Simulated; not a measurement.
## Electronic structure of AlB₃P₄ in real space

The calculation's input:

```
crystal:
  lattice:
    - [6.7586842432, 0.0, 0.0]
    - [0.0, 5.8476863893, 0.0]
    - [0.0, 0.0, 5.5853915484]
  atoms:
    - { symbol: Al, position: [0.5, 0.1627117946, 0.5018399156] }
    - { symbol: Al, position: [0.0, 0.8372882054, 0.0018399156] }
    - { symbol: B, position: [0.5, 0.8172161969, 0.9997102719] }
    - { symbol: B, position: [0.2516146898, 0.3375578246, 0.0015637512] }
    - { symbol: B, position: [0.7483853102, 0.3375578246, 0.0015637512] }
    - { symbol: B, position: [0.0, 0.1827838031, 0.4997102719] }
    - { symbol: B, position: [0.2483853102, 0.6624421754, 0.5015637512] }
    - { symbol: B, position: [0.7516146898, 0.6624421754, 0.5015637512] }
    - { symbol: P, position: [0.5, 0.1530076645, 0.9171569205] }
    - { symbol: P, position: [0.2247440764, 0.3519344531, 0.3619231521] }
    - { symbol: P, position: [0.7752559236, 0.3519344531, 0.3619231521] }
    - { symbol: P, position: [0.0, 0.2099207558, 0.8593190853] }
    - { symbol: P, position: [0.0, 0.8469923355, 0.4171569205] }
    - { symbol: P, position: [0.2752559236, 0.6480655469, 0.8619231521] }
    - { symbol: P, position: [0.7247440764, 0.6480655469, 0.8619231521] }
    - { symbol: P, position: [0.5, 0.7900792442, 0.3593190853] }
basis:
  ecutwfc: 420
kpoints:
  mp_grid: { grid: [4, 6, 6] }
  band_path:
    path:
      - [[0.0, 0.0, 0.0], [0.5, 0.0, 0.0], [0.5, 0.5, 0.0], [0.0, 0.5, 0.0], [0.0, 0.0, 0.0], [0.0, 0.0, 0.5], [0.5, 0.0, 0.5], [0.5, 0.5, 0.5], [0.0, 0.5, 0.5], [0.0, 0.0, 0.5]]
      - [[0.5, 0.0, 0.0], [0.5, 0.0, 0.5]]
      - [[0.0, 0.5, 0.0], [0.0, 0.5, 0.5]]
      - [[0.5, 0.5, 0.0], [0.5, 0.5, 0.5]]
    npoints: 10
hamiltonian:
  xc: pbe
scf:
  occupations: { method: gaussian, width: 0.02 }
  n_extra_bands: 40
output:
  forces: true
  stress: true
  eigenvalues: true
  populations: true
  dos: { projected: true, de: 0.02, nscf_kmesh: { grid: [6, 9, 9] } }
  bader: false
  write_density: true
  write_potential: true
  elf: true
  volumetric_format: npy
```

Command:

```sh
dft run input.yaml --threads 1 --pin off --max-ram 2560MiB --backend cpu --events-out ev --progress --plain --runs-dir out
```

Below, planes, directions and counts refer to the conventional cell (a = 6.76 Å, b = 5.85 Å, c = 5.59 Å, α = 90.00°, β = 90.00°, γ = 90.00°).

Space group Pmn2₁; a generated structure, not necessarily the stable one.

All numbers below come from DFT PBE, scalar-relativistic, plane waves, PAW.

Core electrons are frozen (PAW), and the valence fields are smoothed inside the atomic spheres.

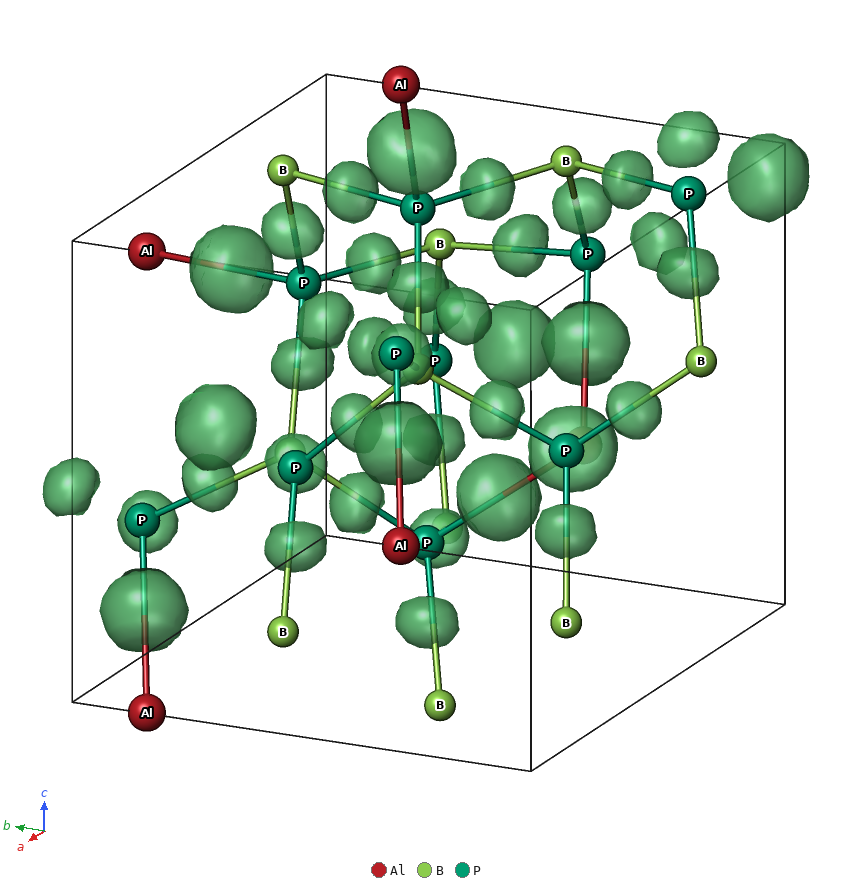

Figure 1. Isosurface of the electron localisation function at 0.9 (green), seen at an oblique angle. Core shells and regions of very low density are left out. Sticks mark near contacts.

Identify the bonds, lone pairs and shells in this picture.

Answer. The surface consists of eight regions between bonded Al–P atoms (shared pairs) and 24 regions between bonded B–P atoms (shared pairs), counted in one cell of 16 atoms. Any copies at cell faces, edges or corners count once.


B–P (1.97 Å): the ELF peaks at about 0.95 between the atoms: a covalent bond. Al–P (2.30 Å): the ELF peaks at about 1 between the atoms, as expected for a covalent bond.

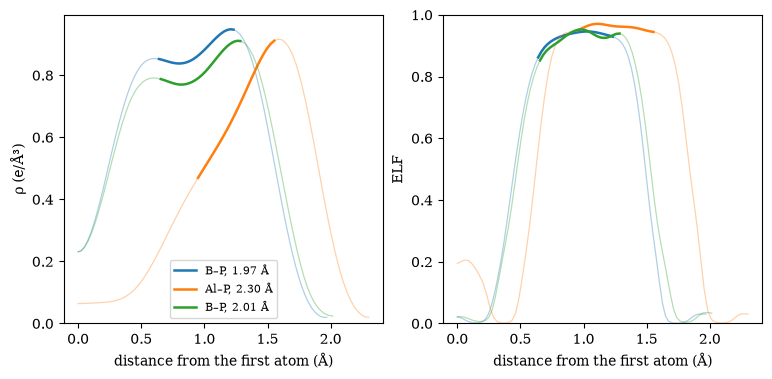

Figure 2. Valence pseudo-density and electron localisation function along straight lines between neighbouring atoms. Thin, pale parts lie inside the atomic spheres.

What can be read from the curves?

Answer. B–P (1.97 Å): ρ at the midpoint is about 0.88 e/Å³; the ELF peaks at about 0.95 between the atoms (a shared electron pair).
Al–P (2.30 Å): the density is about 0.6 e/Å³ at the midpoint; the ELF peaks at about 1 between the atoms (a covalent bond).
B–P (2.01 Å): ρ at the midpoint is about 0.81 e/Å³; the ELF peaks at about 0.95 between the atoms; localised, covalent bonding.

Metal or insulator at this level of theory?

Answer. It is gapped, with a Kohn–Sham gap of 0.80 eV on the k-point mesh, an upper bound to the gap of this method.

The PBE single point behind this (16 atoms in its input) needed 6.3 min of wall time on one thread of Arm Neoverse V2, with a peak memory of 1.3 GiB. The host was shared, so the time is rough. The program was a development build.
